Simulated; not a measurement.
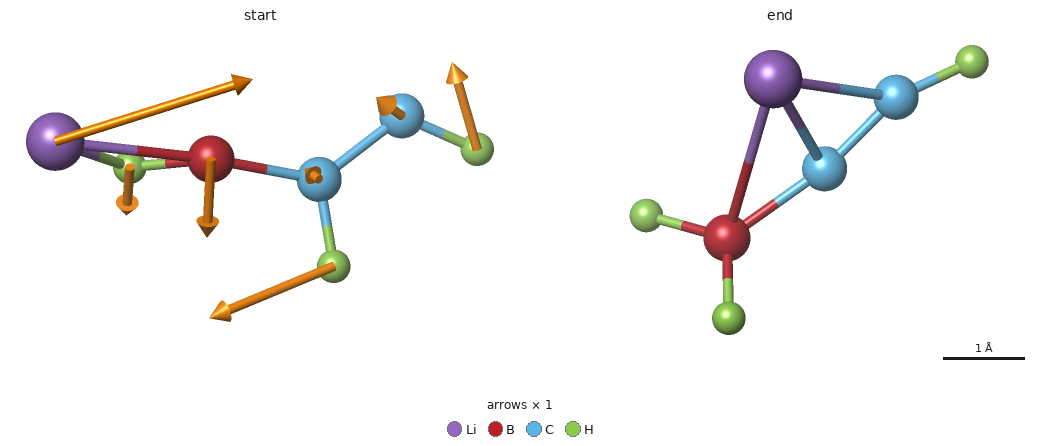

The structure of C$_{2}$H$_{3}$BLi (multiplicity 2) before (left) and after (right) a relaxation, at one scale. The orange arrows give the displacements, at their true length.

A ball-and-stick model, seen at a tilt.



Method: UKS PBE-D4/def2-SVP. (force threshold 0.03 eV/Å; at most 250 steps)

> Describe what moved and what it gained.

The atom that moves furthest after the best rigid fit is the Li atom (2.59 Å). Largest moves by element: Li 2.59 Å, H 1.80 Å, B 1.15 Å, C 0.54 Å. Some distances before and after: C–Li 4.643 → 2.070 Å, C–Li 3.547 → 1.998 Å, H–Li 1.597 → 3.096 Å, C–H 1.101 → 2.362 Å. New bonds form: B–H (2.10 → 1.22 Å), C–Li (3.55 → 2.00 Å), C–Li (4.64 → 2.07 Å). Bonds break: C–H (1.10 → 2.36 Å), H–Li (1.60 → 3.10 Å). Bond angles that change, for instance: Li–B–C 176.0° → 53.1°, Li–B–H 49.3° → 107.5°, B–C–C 134.5° → 164.9°. The energy falls by 367.3 kJ/mol in 36 accepted moves (38 points after the start). The largest force component goes from 2.1 to 0.018 eV/Å. The line search rejected the trial steps at points 22, 35 of the run, counted from 0.

Run time: the run behind this (7 atoms in its input) needed 68 s of wall time on 2 threads of Intel Xeon Platinum 8223CL. The command was `dft run in.yaml --threads 2 --pin off --events-out ev --progress --plain --max-ram 4352MiB`. The host was shared with other jobs. The program was a development build.
